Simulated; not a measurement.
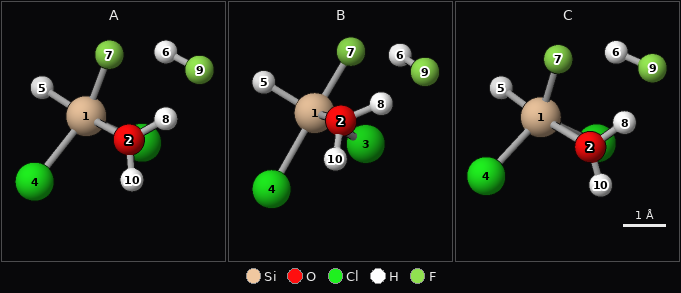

3 geometries from a converged minimum-energy path of SiH4OCl2F2, shuffled. Style: ball-and-stick. Shown from a free direction.

Level of theory: RKS LDA/6-31G* in the program. Settings: 5 movable images; climbing image; force threshold 0.05 eV/Å; iteration limit 60; starting path through a guess of the saddle point.

> Which frame is the top of the path?

A. In order along the path, whose images run from 0 to 6: B (image 0, 0.000 eV), A (image 3, +0.090 eV), C (image 5, +0.073 eV). No bond forms or breaks between the ends. Among the angles between lasting bonds that change up to the highest image: O2–Si1–H5 124.0° → 159.1°, Cl4–Si1–F7 165.6° → 139.7°.

Cost: of two timed runs behind this, the shorter took 68 s of wall time and the longer 1.9 min, on 2 threads of Arm Neoverse V1. The hosts were shared, so the times are rough. The program was a development build.
